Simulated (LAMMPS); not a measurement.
SiC$_{2}$: geometry relaxation (part 1 of 2)

SiC$_{2}$ (P3m1, 6 atoms in the cell), computed with classical potential SiCGe.tersoff (style tersoff) (LAMMPS 22 Jul 2025 update 4).

The structure was built on a prototype by a generator. The geometry comes from this level: r2SCAN.

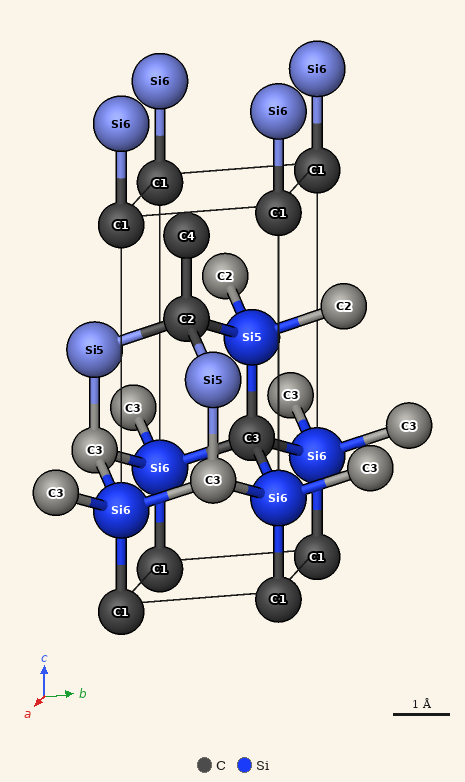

Fig. 1: The input geometry (ball-and-stick view of the cell of the calculation, seen slightly off an axis; neighbours outside the cell are drawn fainter; atoms are numbered from 1 in the order of the input). An atom can appear more than once, as a periodic image.

Results in brief

```json
{"quantity": "outcome", "value": "converged"}
{"quantity": "space group (tolerance 0.01 Å)", "value": "P3m1 (156)"}
{"quantity": "potential energy", "value": "−37.3424 eV"}
{"quantity": "pressure", "value": "0.00 GPa"}
{"quantity": "final volume", "value": "55.13 Å³"}
{"quantity": "final cell", "value": "a = 2.996 Å, b = 2.996 Å, c = 7.094 Å, α = 90.00°, β = 90.00°, γ = 120.00°"}
{"quantity": "hardware", "value": "1 thread of Arm Neoverse V2, 24 GiB of memory available, shared host"}
{"quantity": "peak memory", "value": "0.03 GiB"}
```

The input
```
units metal
boundary p p p
atom_style atomic
read_data data.lmp
pair_style tersoff
pair_coeff * * SiCGe.tersoff C Si(D)
thermo_style custom step pe press pxx pyy pzz pyz pxz pxy vol fmax
thermo_modify format float %.8f
dump 1 all custom 10 dump.lmp id type x y z fx fy fz
dump_modify 1 sort id format float %.8f
thermo 10
fix 1 all box/relax tri 0.0 vmax 0.001
min_style cg
minimize 0.0 1.0e-6 400 4000
minimize 0.0 1.0e-6 400 4000
unfix 1
undump 1
write_dump all custom end.lmp id type x y z modify sort id format float %.8f
run 0
```

File data.lmp
```
crystal

6 atoms
2 atom types

0.0 2.93014443 xlo xhi
0.0 2.53757951 ylo yhi
0.0 7.17548173 zlo zhi
-1.46507221 0.00000000 -0.00000000 xy xz yz

Masses

1 12.0110
2 28.0850

Atoms

1 1 1.46507221 2.53757951 7.03396285
2 1 1.46507221 0.84585984 4.95854117
3 1 0.00000000 1.69171967 2.40595880
4 1 1.46507221 0.84585984 6.49891692
5 2 0.00000000 1.69171967 4.27169005
6 2 2.93014443 0.00000000 1.73898670
```

Launched with:
```bash
lmp -in in.lmp -log none -nocite
```

Output
```
using 1 OpenMP thread(s) per MPI task
Reading data file ...
  triclinic box = (0 0 0) to (2.9301444 2.5375795 7.1754817) with tilt (-1.4650722 0 -0)
WARNING: Triclinic box skew is large. LAMMPS will run inefficiently. (src/src/domain.cpp:221)
  1 by 1 by 1 MPI processor grid
  reading atoms ...
  6 atoms
  read_data CPU = 0.001 seconds
Neighbor list info ...
  max neighbors/atom: 2000, page size: 100000
  master list distance cutoff = 5
  ghost atom cutoff = 5
  binsize = 2.5, bins = 2 2 3
  1 neighbor lists, perpetual/occasional/extra = 1 0 0
  (1) pair tersoff, perpetual
      attributes: full, newton on
      pair build: full/bin/atomonly
      stencil: full/bin/3d
      bin: standard
Setting up cg style minimization ...
  Unit style    : metal
  Current step  : 0
WARNING: Energy due to 6 extra global DOFs will be included in minimizer energies
 (src/src/min.cpp:222)
Per MPI rank memory allocation (min/avg/max) = 4.201 | 4.201 | 4.201 Mbytes
   Step         PotEng         Press           Pxx            Pyy            Pzz            Pyz            Pxz            Pxy           Volume          Fmax
         0  -35.71720446 1141287.11822475 1684913.29248444 1684913.31731385 54034.74487597 0.00053680 0.00558917 -0.03287109 53.35311119 1.12006242
        10  -36.71805872 836332.19046147 1257378.54446054 1254528.58007849 -2910.55315462 53.44795827 5592.25249972 -124100.59101757 54.43425735 0.84870800
        20  -37.24932061 132407.79283280 222566.76636906 219009.26047652 -44352.64834719 -335.89701929 20953.74180443 -255893.09523658 55.49290561 1.52739634
        30  -37.32318731 9680.03277641 22476.41104852 22458.45688890 -15894.76960818 -25.32401346 -881.44513748 168.85819365 55.37413564 0.95874104
        40  -37.34024307 -12854.50204089 -21055.37237426 -15199.51621603 -2308.61753238 195.31911826 -1097.06545080 9394.39967382 55.22688230 0.25681496
        50  -37.34211350 -4336.02632188 -4427.14008098 -8142.97110804 -437.96777663 -53.05661326 -856.42656812 8484.07185672 55.15726951 0.07373263
        60  -37.34231950 -1280.99684431 -448.15704182 -2996.68778090 -398.14571021 -318.73088596 -132.08196380 2331.91516498 55.14119252 0.02204675
        70  -37.34234730 842.45413839 3294.75409909 -851.44350404 84.05182014 -208.02500967 -81.98373800 959.83392607 55.13443997 0.01282660
        80  -37.34235897 -98.66272997 292.22831770 -483.33452783 -104.88197977 2.26566404 29.93395498 -631.33172245 55.13564852 0.00607025
        90  -37.34236020 -25.64621400 -214.39675236 128.01243526 9.44567511 16.65708328 23.91465195 -383.62491088 55.13461792 0.00324457
       100  -37.34236093 -94.64046275 -172.57010428 -151.90553179 40.55424783 -1.57799926 1.37779072 -24.38735893 55.13426034 0.00074398
       110  -37.34236095 11.89681123 13.13103302 23.23000589 -0.67060522 0.04843596 -1.75460226 -4.21688410 55.13445534 0.00016988
       120  -37.34236095 0.89296625 0.99559770 1.00514333 0.67815773 -0.04032467 -1.96915975 1.00371971 55.13446247 0.00007545
       130  -37.34236095 -0.08719495 -0.10262503 -0.43016782 0.27120799 -0.08884261 -1.14879410 -2.28708606 55.13447120 0.00001951
       140  -37.34236095 -0.47043719 -1.61818196 0.22317600 -0.01630560 0.00542098 -0.85072427 -1.05272733 55.13447583 0.00000886
       150  -37.34236095 0.15673629 -0.88103790 1.37865759 -0.02741082 -0.07012503 -0.38943769 -0.57632539 55.13447657 0.00001542
       160  -37.34236095 -0.08641764 -0.55311562 0.28927366 0.00458904 -0.02006550 -0.43310641 0.51465938 55.13447672 0.00000461
       170  -37.34236095 0.05873150 0.57408556 -0.40111991 0.00322884 -0.08626578 -0.33183365 0.54343483 55.13447662 0.00000402
       180  -37.34236095 -0.02796455 0.08893128 -0.16892231 -0.00390261 -0.00455110 0.03691904 -0.04975980 55.13447670 0.00000089
       190  -37.34236095 -0.01440326 -0.06666980 0.02044461 0.00301541 0.00293824 0.02485142 -0.08483102 55.13447666 0.00000107
       200  -37.34236095 0.02726351 -0.00235605 0.09173462 -0.00758804 0.00188670 0.00083317 -0.02178862 55.13447670 0.00000046
       210  -37.34236095 0.00505015 -0.02849361 0.04266735 0.00097670 0.00079477 -0.00686264 0.03410995 55.13447667 0.00000048
       216  -37.34236095 -0.01023222 -0.01543930 -0.01377574 -0.00148162 -0.00209429 -0.00395637 -0.00232930 55.13447670 0.00000036
Loop time of 0.0114923 on 1 procs for 216 steps with 6 atoms

89.4% CPU use with 1 MPI tasks x 1 OpenMP threads

Minimization stats:
  Stopping criterion = force tolerance
  Energy initial, next-to-last, final =
     -35.7172044611831  -37.3423609468045  -37.3423609468045
  Force two-norm initial, final = 79.398843 9.7704666e-07
  Force max component initial, final = 56.10828 5.1968632e-07
  Final line search alpha, max atom move = 1 5.1968632e-07
  Iterations, force evaluations = 216 399

MPI task timing breakdown:
Section |  min time  |  avg time  |  max time  |%varavg| %total
---------------------------------------------------------------
Pair    | 0.0087375  | 0.0087375  | 0.0087375  |   0.0 | 76.03
Neigh   | 0          | 0          | 0          |   0.0 |  0.00
Comm    | 0.00041552 | 0.00041552 | 0.00041552 |   0.0 |  3.62
Output  | 0.00050817 | 0.00050817 | 0.00050817 |   0.0 |  4.42
Modify  | 0          | 0          | 0          |   0.0 |  0.00
Other   |            | 0.001831   |            |       | 15.93

Nlocal:              6 ave           6 max           6 min
Histogram: 1 0 0 0 0 0 0 0 0 0
Nghost:            333 ave         333 max         333 min
Histogram: 1 0 0 0 0 0 0 0 0 0
Neighs:              0 ave           0 max           0 min
Histogram: 1 0 0 0 0 0 0 0 0 0
FullNghs:          318 ave         318 max         318 min
Histogram: 1 0 0 0 0 0 0 0 0 0

Total # of neighbors = 318
Ave neighs/atom = 53
Neighbor list builds = 0
Dangerous builds = 0
Setting up cg style minimization ...
  Unit style    : metal
  Current step  : 216
WARNING: Energy due to 6 extra global DOFs will be included in minimizer energies
 (src/src/min.cpp:222)
Per MPI rank memory allocation (min/avg/max) = 5.452 | 5.452 | 5.452 Mbytes
   Step         PotEng         Press           Pxx            Pyy            Pzz            Pyz            Pxz            Pxy           Volume          Fmax
       216  -37.34236095 -0.01023222 -0.01543929 -0.01377574 -0.00148162 -0.00209429 -0.00395637 -0.00232931 55.13447670 0.00000036
       217  -37.34236095 0.00835495 0.01288458 0.01291025 -0.00072998 -0.00216519 -0.00442446 0.00349699 55.13447668 0.00000036
Loop time of 0.000118387 on 1 procs for 1 steps with 6 atoms

100.5% CPU use with 1 MPI tasks x 1 OpenMP threads

Minimization stats:
  Stopping criterion = force tolerance
  Energy initial, next-to-last, final =
     -37.3423609468045  -37.3423609468045  -37.3423609468046
  Force two-norm initial, final = 9.8844727e-07 9.3499416e-07
  Force max component initial, final = 5.3130058e-07 4.4427068e-07
  Final line search alpha, max atom move = 1 4.4427068e-07
  Iterations, force evaluations = 1 2

MPI task timing breakdown:
Section |  min time  |  avg time  |  max time  |%varavg| %total
---------------------------------------------------------------
Pair    | 7.8242e-05 | 7.8242e-05 | 7.8242e-05 |   0.0 | 66.09
Neigh   | 0          | 0          | 0          |   0.0 |  0.00
Comm    | 3.256e-06  | 3.256e-06  | 3.256e-06  |   0.0 |  2.75
Output  | 0          | 0          | 0          |   0.0 |  0.00
Modify  | 0          | 0          | 0          |   0.0 |  0.00
Other   |            | 3.689e-05  |            |       | 31.16

Nlocal:              6 ave           6 max           6 min
Histogram: 1 0 0 0 0 0 0 0 0 0
Nghost:            333 ave         333 max         333 min
Histogram: 1 0 0 0 0 0 0 0 0 0
Neighs:              0 ave           0 max           0 min
Histogram: 1 0 0 0 0 0 0 0 0 0
FullNghs:          294 ave         294 max         294 min
Histogram: 1 0 0 0 0 0 0 0 0 0

Total # of neighbors = 294
Ave neighs/atom = 49
Neighbor list builds = 0
Dangerous builds = 0
WARNING: No fixes with time integration, atoms won't move
Setting up Verlet run ...
  Unit style    : metal
  Current step  : 217
  Time step     : 0.001
Per MPI rank memory allocation (min/avg/max) = 3.076 | 3.076 | 3.076 Mbytes
   Step         PotEng         Press           Pxx            Pyy            Pzz            Pyz            Pxz            Pxy           Volume          Fmax
       217  -37.34236095 0.00835495 0.01288458 0.01291025 -0.00072998 -0.00216519 -0.00442446 0.00349700 55.13447668 0.00000036
Loop time of 8.66e-07 on 1 procs for 0 steps with 6 atoms

115.5% CPU use with 1 MPI tasks x 1 OpenMP threads

MPI task timing breakdown:
Section |  min time  |  avg time  |  max time  |%varavg| %total
---------------------------------------------------------------
Pair    | 0          | 0          | 0          |   0.0 |  0.00
Neigh   | 0          | 0          | 0          |   0.0 |  0.00
Comm    | 0          | 0          | 0          |   0.0 |  0.00
Output  | 0          | 0          | 0          |   0.0 |  0.00
Modify  | 0          | 0          | 0          |   0.0 |  0.00
Other   |            | 8.66e-07   |            |       |100.00

Nlocal:              6 ave           6 max           6 min
Histogram: 1 0 0 0 0 0 0 0 0 0
Nghost:            333 ave         333 max         333 min
Histogram: 1 0 0 0 0 0 0 0 0 0
Neighs:              0 ave           0 max           0 min
Histogram: 1 0 0 0 0 0 0 0 0 0
FullNghs:          294 ave         294 max         294 min
Histogram: 1 0 0 0 0 0 0 0 0 0

Total # of neighbors = 294
Ave neighs/atom = 49
Neighbor list builds = 0
Dangerous builds = 0
```

Trajectory as extended XYZ (Å, eV, eV/Å), 24 frames, from step=0 to step=217
```
6
Lattice="2.9301 0.0000 0.0000 -1.4651 2.5376 0.0000 0.0000 0.0000 7.1755" Properties=species:S:1:pos:R:3:forces:R:3 step=0 energy=-35.71720 pressure_GPa=114.13
C     2.9301    0.0000    7.0340    0.0000   0.0000  -1.1201
C     1.4651    0.8459    4.9585    0.0000   0.0000   0.8882
C     0.0000    1.6917    2.4060    0.0000   0.0000   0.8873
C     1.4651    0.8459    6.4989    0.0000   0.0000   0.8417
Si    0.0000    1.6917    4.2717    0.0000   0.0000  -0.7369
Si    0.0000    0.0000    1.7390    0.0000   0.0000  -0.7603
6
Lattice="2.9594 0.0000 0.0000 -1.4662 2.5629 0.0000 0.0000 0.0000 7.1767" Properties=species:S:1:pos:R:3:forces:R:3 step=10 energy=-36.71806 pressure_GPa=83.63
C     2.9448   -0.0127    7.0343   -0.0436   0.0000  -0.8487
C     1.4696    0.8416    4.9589    0.1507   0.0021  -0.0620
C    -0.0056    1.6959    2.4059    0.1608   0.0024   0.1783
C     1.4696    0.8416    6.4996    0.0463   0.0002   0.8067
Si   -0.0056    1.6959    4.2717   -0.1564  -0.0023  -0.0256
Si   -0.0147   -0.0127    1.7386   -0.1578  -0.0024  -0.0486
6
Lattice="2.9886 0.0000 0.0000 -1.4764 2.5883 0.0000 0.0003 0.0000 7.1740" Properties=species:S:1:pos:R:3:forces:R:3 step=20 energy=-37.24932 pressure_GPa=13.24
C     2.9598   -0.0253    7.0326    0.9759  -0.0341  -1.4286
C     1.4713    0.8374    4.9582    0.1170   0.0038  -0.7072
C    -0.0171    1.7002    2.4063    0.1312   0.0055  -0.3335
C     1.4711    0.8374    6.4989   -0.9720   0.0350   1.5274
Si   -0.0172    1.7002    4.2716   -0.1278  -0.0053   0.4816
Si   -0.0292   -0.0253    1.7394   -0.1244  -0.0050   0.4603
6
Lattice="2.9939 0.0000 0.0000 -1.4969 2.5928 0.0000 0.0004 0.0000 7.1335" Properties=species:S:1:pos:R:3:forces:R:3 step=30 energy=-37.32319 pressure_GPa=0.97
C     2.9625   -0.0276    7.0067   -0.0489  -0.0015  -0.8838
C     1.4655    0.8367    4.9468   -0.0081  -0.0002  -0.6522
C    -0.0316    1.7009    2.4110   -0.0084  -0.0002  -0.3715
C     1.4653    0.8367    6.4894    0.0497   0.0015   0.9587
Si   -0.0317    1.7009    4.2703    0.0077   0.0002   0.5060
Si   -0.0319   -0.0276    1.7522    0.0080   0.0002   0.4427
```

Run time: the LAMMPS run behind this (6 atoms in its input) needed 0.14 s of wall time on one thread of Arm Neoverse V2. The machine was shared with other jobs, which can slow a run.
